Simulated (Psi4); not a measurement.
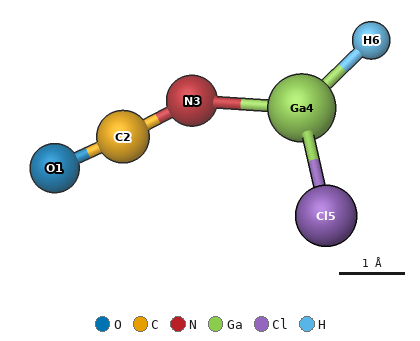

Figure 1. The structure as given in the input (ball-and-stick view, seen at a tilt; atoms are numbered from 1 in the order of the input). Sticks mark near contacts.

# Run report: CHClGaNO, geometry relaxation (part 1 of 2)

System: CHClGaNO.
Method: wB97X-D/def2-SVP, RKS (Psi4 1.11).

The run did not end well. The geometry comes from this level: PBE0-D4/def2-TZVP.

**The input (run.py)**
```python
import numpy as np
from ase.calculators.psi4 import Psi4
from ase.io import read
from ase.optimize import LBFGS

mol = read('chclgano.xyz')
calc = Psi4(atoms=mol, method='wb97x-d', basis='def2-SVP', memory='1600MB', num_threads=1, charge=0, multiplicity=1, label='chclgano')
mol.calc = calc

opt = LBFGS(mol)
done = opt.run(fmax=0.01, steps=60)
print('converged:', done)
for s, p in zip(mol.symbols, mol.positions):
    print(f'{s:2s} {p[0]:12.6f} {p[1]:12.6f} {p[2]:12.6f}')
```

**File chclgano.xyz**
```
6
CHClGaNO
O     -0.700200    -2.626600    -0.696700
C     -0.691800    -1.486000    -0.467600
N     -0.756800    -0.304700    -0.247900
Ga     0.248500     1.124400     0.275700
Cl     2.297400     0.694600     0.677800
H     -0.354900     2.534400     0.412700
```

Hardware: 1 thread of Intel Xeon (Granite Rapids), 64 GiB of memory available, shared host.

Launch command:
```bash
python run.py
```

**Log**
```
gradient() will perform analytic gradient computation.

   => Loading Basis Set <=

    Name: DEF2-SVP
    Role: ORBITAL
    Keyword: BASIS

   => WB97X-D: Empirical Dispersion <=

    Chai and Head-Gordon Dispersion Correction

        s6 =       1.000000

         ---------------------------------------------------------
                                   SCF
                              RKS Reference
                        1 Threads,   1525 MiB Core
         ---------------------------------------------------------

  ==> Geometry <==

    Molecular point group: c1
    Full point group: C1

    Geometry (in Angstrom), charge = 0, multiplicity = 1:

       Center              X                  Y                   Z               Mass
    ------------   -----------------  -----------------  -----------------  -----------------
         O           -2.949831947377    -1.490951770916    -1.001973336333    15.994914619570
         C           -2.112894869261    -0.757846769510    -0.645235758976    12.000000000000
         N           -1.279882635160     0.032170444008    -0.276118230784    14.003074004430
         GA           0.317715800255     0.760033129084     0.217808954858    68.925573500000
         CL           1.947111185604    -0.634073858922     0.344652005693    34.968852682000
         H            0.468684410554     2.260748038375     0.566684428537     1.007825032230

  Running in c1 symmetry.

  Rotational constants: A =      0.19184  B =      0.04226  C =      0.03463 [cm^-1]
  Rotational constants: A =   5751.24304  B =   1266.80999  C =   1038.18645 [MHz]
  Nuclear repulsion =  371.778323477429183

  Charge       = 0
  Multiplicity = 1
  Electrons    = 70
  Nalpha       = 35
  Nbeta        = 35

  ==> Algorithm <==

  SCF Algorithm Type is DF.
  DIIS enabled.
  MOM disabled.
  Fractional occupation disabled.
  Guess Type is SAD.
  Energy threshold   = 1.00e-08
  Density threshold  = 1.00e-08
  Integral threshold = 1.00e-12

  ==> Primary Basis <==

  Basis Set: DEF2-SVP
    Blend: DEF2-SVP
    Number of shells: 41
    Number of basis functions: 97
    Number of Cartesian functions: 104
    Spherical Harmonics?: true
    Max angular momentum: 2

  ==> DFT Potential <==

   => LibXC <=

    Version 7.1.2

   => Composite Functional: WB97X-D <=

    wB97X-D Hyb-GGA Exchange-Correlation Functional

    Deriv               =              1
    GGA                 =           TRUE
    Meta                =          FALSE

    Exchange Hybrid     =           TRUE
    MP2 Hybrid          =          FALSE

   => Exchange-Correlation Functionals <=

    1.0000   wB97X-D range-separated functional

   => Exact (HF) Exchange <=

    0.7780            HF,LR [omega = 0.2000]
    0.2220               HF

   => LibXC Density Thresholds  <==

    XC_HYB_GGA_XC_WB97X_D:  1.00E-14

   => Molecular Quadrature <=

    Radial Scheme          =       TREUTLER
    Pruning Scheme         =           NONE
    Nuclear Scheme         =       TREUTLER

    Blocking Scheme        =         OCTREE
    BS radius alpha        =              1
    Pruning alpha          =              1
    Radial Points          =             75
    Spherical Points       =            302
    Total Points           =         129888
    Total Blocks           =           1050
    Max Points             =            256
    Max Functions          =             88
    Weights Tolerance      =       1.00E-15

   => Loading Basis Set <=

    Name: (DEF2-SVP AUX)
    Role: JKFIT
    Keyword: DF_BASIS_SCF

  ==> Integral Setup <==

  DFHelper Memory: AOs need 0.128 GiB; user supplied 0.875 GiB.
  SCF_SUBTYPE=INCORE selected. In-core MEM_DF algorithm will be used.
  Using in-core AOs.

  ==> MemDFJK: Density-Fitted J/K Matrices <==

    J tasked:                   Yes
    K tasked:                   Yes
    wK tasked:                  Yes
    Omega:                2.000E-01
    Memory [MiB]:               895
    Algorithm:                 Core
    Schwarz Cutoff:           1E-12
    Mask sparsity (%):       9.1402
    Fitting Condition:        1E-10

   => Auxiliary Basis Set <=

  Basis Set: (DEF2-SVP AUX)
    Blend: DEF2-UNIVERSAL-JKFIT
    Number of shells: 179
    Number of basis functions: 641
    Number of Cartesian functions: 821
    Spherical Harmonics?: true
    Max angular momentum: 5

  Cached 100.0% of DFT collocation blocks in 0.243 [GiB].

  Minimum eigenvalue in the overlap matrix is 3.0049473707E-03.
  Reciprocal condition number of the overlap matrix is 7.2216606720E-04.
    Using symmetric orthogonalization.

  ==> Pre-Iterations <==

  SCF Guess: Superposition of Atomic Densities via on-the-fly atomic UHF (no occupation information).

   -------------------------
    Irrep   Nso     Nmo
   -------------------------
     A         97      97
   -------------------------
    Total      97      97
   -------------------------

  ==> Iterations <==

                           Total Energy        Delta E     RMS |[F,P]|

   @DF-RKS iter SAD: -2549.33050406674465   -2.54933e+03   0.00000e+00
   @DF-RKS iter   1: -2551.55977346955160   -2.22927e+00   2.60844e-02 ADIIS/DIIS
   @DF-RKS iter   2: -2533.66060440390584    1.78992e+01   9.89189e-02 ADIIS/DIIS
   @DF-RKS iter   3: -2552.49275874285468   -1.88322e+01   2.15812e-02 ADIIS/DIIS
   @DF-RKS iter   4: -2553.29924157591449   -8.06483e-01   1.73093e-03 ADIIS/DIIS
   @DF-RKS iter   5: -2553.30079449259074   -1.55292e-03   1.73487e-03 ADIIS/DIIS
   @DF-RKS iter   6: -2553.31065354245220   -9.85905e-03   2.48615e-04 ADIIS/DIIS
   @DF-RKS iter   7: -2553.31089386904750   -2.40327e-04   8.81286e-05 DIIS
   @DF-RKS iter   8: -2553.31092636610356   -3.24971e-05   2.79311e-05 DIIS
   @DF-RKS iter   9: -2553.31093036507309   -3.99897e-06   4.89995e-06 DIIS
   @DF-RKS iter  10: -2553.31093070446059   -3.39387e-07   1.46066e-06 DIIS
   @DF-RKS iter  11: -2553.31093072757403   -2.31134e-08   4.31844e-07 DIIS
   @DF-RKS iter  12: -2553.31093072905651   -1.48248e-09   1.09671e-07 DIIS
   @DF-RKS iter  13: -2553.31093072914155   -8.50378e-11   2.24978e-08 DIIS
   @DF-RKS iter  14: -2553.31093072914564   -4.09273e-12   7.13560e-09 DIIS
  Energy and wave function converged.

  ==> Post-Iterations <==

   Electrons on quadrature grid:
      Ntotal   =   69.9999883707 ; deviation = -1.163e-05

    Orbital Energies [Eh]
    ---------------------

    Doubly Occupied:

       1A   -372.830809     2A   -101.674938     3A    -46.123386
       4A    -40.868476     5A    -40.864672     6A    -40.863880
       7A    -19.304710     8A    -14.465028     9A    -10.444314
      10A     -9.581992    11A     -7.333144    12A     -7.328013
      13A     -7.327044    14A     -5.670048    15A     -3.953878
      16A     -3.945470    17A     -3.942461    18A     -1.197778
      19A     -1.029201    20A     -0.998547    21A     -0.990911
      22A     -0.987977    23A     -0.987079    24A     -0.981964
      25A     -0.901214    26A     -0.654748    27A     -0.589454
      28A     -0.555808    29A     -0.555408    30A     -0.508847
      31A     -0.454961    32A     -0.420825    33A     -0.405648
      34A     -0.390582    35A     -0.383911

    Virtual:

      36A     -0.004508    37A      0.042721    38A      0.100712
      39A      0.133669    40A      0.148442    41A      0.156183
      42A      0.187322    43A      0.245339    44A      0.310656
      45A      0.314619    46A      0.334976    47A      0.394035
      48A      0.456459    49A      0.477208    50A      0.512452
      51A      0.521095    52A      0.561787    53A      0.571908
      54A      0.624628    55A      0.672008    56A      0.734633
      57A      0.805295    58A      0.868020    59A      0.877440
      60A      0.883725    61A      0.900964    62A      0.924611
      63A      0.980910    64A      0.983452    65A      1.009843
      66A      1.059065    67A      1.087421    68A      1.135818
      69A      1.183738    70A      1.192962    71A      1.253559
      72A      1.324255    73A      1.397536    74A      1.608716
      75A      1.629064    76A      1.634972    77A      1.660438
      78A      1.666074    79A      1.700292    80A      1.779078
      81A      1.860197    82A      2.076628    83A      2.101508
      84A      2.121976    85A      2.211214    86A      2.294730
      87A      2.322971    88A      2.484059    89A      2.615179
      90A      2.676450    91A      2.733870    92A      2.734882
      93A      2.857458    94A      3.431878    95A      3.489780
      96A      3.534607    97A      3.889721

    Final Occupation by Irrep:
              A
    DOCC [    35 ]
    NA   [    35 ]
    NB   [    35 ]

  @DF-RKS Final Energy: -2553.31093072914564

   => Energetics <=

    Nuclear Repulsion Energy =            371.7783234774291827
    One-Electron Energy =               -4288.1728991459403915
    Two-Electron Energy =                1454.7636357885305642
    DFT Exchange-Correlation Energy =     -91.6785147581884416
    Empirical Dispersion Energy =          -0.0014760909766242
    VV10 Nonlocal Energy =                  0.0000000000000000
    Total Energy =                      -2553.3109307291456389

Computation Completed

Properties will be evaluated at   0.000000,   0.000000,   0.000000 [a0]

Properties computed using the SCF density matrix

 Multipole Moments:

 ------------------------------------------------------------------------------------
     Multipole            Electronic (a.u.)      Nuclear  (a.u.)        Total (a.u.)
 ------------------------------------------------------------------------------------

 L = 1.  Multiply by 2.5417464519 to convert [e a0] to [Debye]
 Dipole X            :          3.7623916           -3.4325720            0.3298196
 Dipole Y            :          3.1782083           -2.2808659            0.8973424
 Dipole Z            :          1.4359242           -1.2135495            0.2223747
 Magnitude           :                                                    0.9815574

 ------------------------------------------------------------------------------------

	total time  =          5 seconds =       0.08 minutes

         ------------------------------------------------------------
                                   SCF GRAD
         ------------------------------------------------------------

  ==> Geometry <==

    Molecular point group: c1
    Full point group: C1

    Geometry (in Angstrom), charge = 0, multiplicity = 1:

       Center              X                  Y                   Z               Mass
    ------------   -----------------  -----------------  -----------------  -----------------
         O           -2.949831947377    -1.490951770916    -1.001973336333    15.994914619570
         C           -2.112894869261    -0.757846769510    -0.645235758976    12.000000000000
         N           -1.279882635160     0.032170444008    -0.276118230784    14.003074004430
         GA           0.317715800255     0.760033129084     0.217808954858    68.925573500000
         CL           1.947111185604    -0.634073858922     0.344652005693    34.968852682000
         H            0.468684410554     2.260748038375     0.566684428537     1.007825032230

  Nuclear repulsion =  371.778323477429183

  ==> Basis Set <==

  Basis Set: DEF2-SVP
    Blend: DEF2-SVP
    Number of shells: 41
    Number of basis functions: 97
    Number of Cartesian functions: 104
    Spherical Harmonics?: true
    Max angular momentum: 2

  ==> DFJKGrad: Density-Fitted SCF Gradients <==

    Gradient:                    1
    J tasked:                  Yes
    K tasked:                  Yes
    wK tasked:                 Yes
    Omega:               2.000E-01
    Integrals threads:           1
    Memory [MiB]:             1144
    Schwarz Cutoff:          1E-12
    Fitting Condition:       1E-10

   => Auxiliary Basis Set <=

  Basis Set: (DEF2-SVP AUX)
    Blend: DEF2-UNIVERSAL-JKFIT
    Number of shells: 179
    Number of basis functions: 641
    Number of Cartesian functions: 821
    Spherical Harmonics?: true
    Max angular momentum: 5

  ==> DFT Potential <==

   => LibXC <=

    Version 7.1.2

   => Composite Functional: WB97X-D <=

    wB97X-D Hyb-GGA Exchange-Correlation Functional

    Deriv               =              1
    GGA                 =           TRUE
    Meta                =          FALSE

    Exchange Hybrid     =           TRUE
    MP2 Hybrid          =          FALSE

   => Exchange-Correlation Functionals <=

    1.0000   wB97X-D range-separated functional

   => Exact (HF) Exchange <=

    0.7780            HF,LR [omega = 0.2000]
    0.2220               HF

   => LibXC Density Thresholds  <==

    XC_HYB_GGA_XC_WB97X_D:  1.00E-14

   => Molecular Quadrature <=

    Radial Scheme          =       TREUTLER
    Pruning Scheme         =           NONE
    Nuclear Scheme         =       TREUTLER

    Blocking Scheme        =         OCTREE
    BS radius alpha        =              1
    Pruning alpha          =              1
    Radial Points          =             75
    Spherical Points       =            302
    Total Points           =         129888
    Total Blocks           =           1050
    Max Points             =            256
    Max Functions          =             88
    Weights Tolerance      =       1.00E-15

  -Total Gradient:
     Atom            X                  Y                   Z
    ------   -----------------  -----------------  -----------------
       1       -0.002922361272    -0.002467533930    -0.001336435361
       2       -0.002493556000    -0.002986509880    -0.001087211605
       3        0.000217431717     0.002840649068     0.001319178533
       4        0.001720358026     0.002112309749    -0.000983988704
       5        0.002601214519    -0.002659239052     0.000575662270
       6        0.000202149962     0.002871278771     0.001258353433

	total time  =          1 seconds =       0.02 minutes
```

**Trajectory as extended XYZ (Å, eV, eV/Å), 33 of the 61 frames kept, from step=0 to step=60**
```
6
Properties=species:S:1:pos:R:3:forces:R:3 step=0 energy=-69479.10781
O    -0.7002   -2.6266   -0.6967    0.0121  -0.1935  -0.0355
C    -0.6918   -1.4860   -0.4676   -0.1162  -0.4171  -0.1109
N    -0.7568   -0.3047   -0.2479    0.1637   0.5708   0.1527
Ga    0.2485    1.1244    0.2757   -0.1828   0.1099  -0.0215
Cl    2.2974    0.6946    0.6778    0.1294  -0.0177   0.0272
H    -0.3549    2.5344    0.4127    0.0167  -0.0115   0.0017
6
Properties=species:S:1:pos:R:3:forces:R:3 step=2 energy=-69479.11029
O    -0.6993   -2.6339   -0.6979   -0.0216   0.4130   0.0772
C    -0.6937   -1.4880   -0.4685   -0.0737  -0.3516  -0.0877
N    -0.7525   -0.3004   -0.2460    0.0730  -0.2021  -0.0228
Ga    0.2458    1.1263    0.2755    0.0304   0.1129   0.0298
Cl    2.3011    0.6931    0.6784    0.0274   0.0095   0.0084
H    -0.3537    2.5333    0.4127   -0.0085   0.0520   0.0083
6
Properties=species:S:1:pos:R:3:forces:R:3 step=4 energy=-69479.11196
O    -0.7002   -2.6324   -0.6978   -0.0383  -0.0501  -0.0191
C    -0.6956   -1.4907   -0.4695   -0.0331  -0.0019  -0.0083
N    -0.7505   -0.3042   -0.2463    0.0882  -0.0111   0.0188
Ga    0.2457    1.1275    0.2757    0.0109   0.0302   0.0087
Cl    2.3017    0.6926    0.6784    0.0143   0.0166   0.0067
H    -0.3542    2.5338    0.4127   -0.0126   0.0561   0.0081
6
Properties=species:S:1:pos:R:3:forces:R:3 step=6 energy=-69479.11329
O    -0.7059   -2.6384   -0.7004   -0.0857   0.0951  -0.0015
C    -0.7011   -1.4954   -0.4717    0.0632   0.0155   0.0182
N    -0.7405   -0.3081   -0.2447    0.0270  -0.1489  -0.0233
Ga    0.2452    1.1305    0.2762    0.0502   0.0185   0.0157
Cl    2.3032    0.6925    0.6787   -0.0199   0.0365   0.0025
H    -0.3565    2.5380    0.4130   -0.0026   0.0214   0.0036
6
Properties=species:S:1:pos:R:3:forces:R:3 step=8 energy=-69479.11482
O    -0.7224   -2.6463   -0.7059   -0.1087   0.0664  -0.0127
C    -0.7055   -1.5039   -0.4745    0.1241   0.0075   0.0312
N    -0.7228   -0.3185   -0.2426    0.0022  -0.0177  -0.0031
Ga    0.2461    1.1348    0.2772    0.0085  -0.0136  -0.0008
Cl    2.3035    0.6944    0.6792   -0.0121   0.0557   0.0082
H    -0.3611    2.5451    0.4133    0.0207  -0.0586  -0.0067
6
Properties=species:S:1:pos:R:3:forces:R:3 step=9 energy=-69479.11576
O    -0.7364   -2.6506   -0.7101   -0.0914   0.0270  -0.0164
C    -0.7051   -1.5094   -0.4755    0.0988  -0.0063   0.0224
N    -0.7108   -0.3254   -0.2411    0.0103   0.0831   0.0189
Ga    0.2470    1.1369    0.2779   -0.0240  -0.0280  -0.0114
Cl    2.3033    0.6969    0.6796    0.0109   0.0632   0.0152
H    -0.3636    2.5482    0.4133    0.0302  -0.0983  -0.0123
6
Properties=species:S:1:pos:R:3:forces:R:3 step=11 energy=-69479.11765
O    -0.7688   -2.6573   -0.7191   -0.0070   0.0055  -0.0005
C    -0.6992   -1.5194   -0.4760   -0.0530  -0.0035  -0.0134
N    -0.6864   -0.3372   -0.2377    0.0281   0.1027   0.0272
Ga    0.2483    1.1381    0.2784   -0.0100  -0.0347  -0.0095
Cl    2.3038    0.7057    0.6815    0.0564   0.0727   0.0279
H    -0.3667    2.5473    0.4124    0.0180  -0.1031  -0.0162
```

Cost: the Psi4 run behind this (6 atoms in its input) lasted 6.2 min of wall time on one thread of Intel Xeon 6975P-C (Granite Rapids). The machine was shared with other jobs, which can slow a run.
